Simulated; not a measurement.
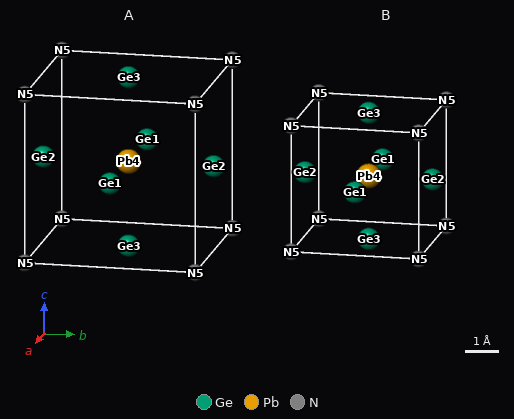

Two geometries of a crystal of Ge3PbN (a generated structure, set up in Pm-3m) (coarse preliminary run), drawn at one scale. One is the start of a relaxation, the other its converged end. The picture is a ball-and-stick view of the cell of the calculation, seen slightly off an axis.

The calculation used an electronic-structure code, DFT PBE, scalar-relativistic, plane waves, PAW. (plane-wave cutoff 420 eV; k-point mesh 6 × 6 × 6; occupations gaussian; smearing width 0.1 eV; no spin polarisation; cell and atoms relaxed; force threshold 0.05 eV/Å; at most 80 steps)

Q: Which one is relaxed?

A: Structure A is the relaxed one. The energy falls by 23.196 eV per cell of the calculation in 10 accepted moves (13 points after the start). All forces vanish by symmetry, so only the cell relaxes. Pressure: 179.20 GPa at the start and 0.11 GPa at the end. At 3 points the geometry stayed and the basis and grid were re-selected for the new cell (energy shift of 1.454 eV per cell of the calculation at most each time). The atoms keep their places relative to the cell (all moves are under 0.005 Å). Cell: a = b = c 4.061 → 5.426 Å (+33.6 %). Volume +138.5 %. Some distances before and after: Ge1–Pb4 2.031 → 2.713 Å. The space group stays Pm-3m (No. 221).

Run time: a run of the PBE cell relaxation behind this (5 atoms in its input) took 44 s of wall time on one thread (processor not recorded). The program was a development build.
